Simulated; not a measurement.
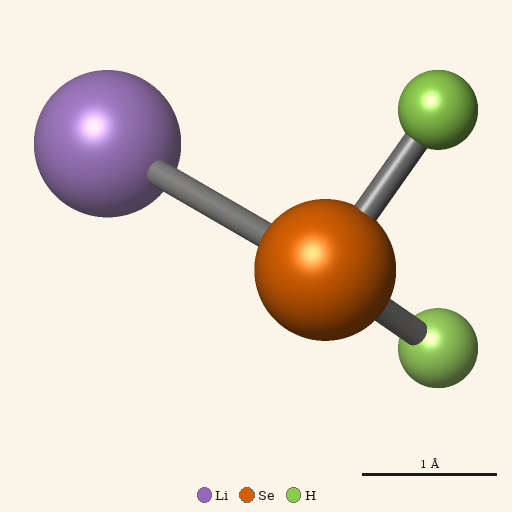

(Drawn from a calculation with the program.)

Rendered structure (ball-and-stick style). Every bond is drawn as one stick, whatever its order.

Charge +1, singlet. Geometry: a pair of rigid molecules at a changed separation.

Question: Count the atoms of each element.

Answer: H₂LiSe⁺, 4 atoms: 2 hydrogen, 1 lithium and 1 selenium.

Question: How many bonds of each kind are drawn?

Answer: 2 Se–H, 1 Li–Se. Sticks follow a distance rule.

The PBE-D4/def2-TZVPPD run behind this (4 atoms in its input) took 0.75 s of wall time on 2 threads of Arm Neoverse V2. The host was shared with other jobs. The program was a development build.
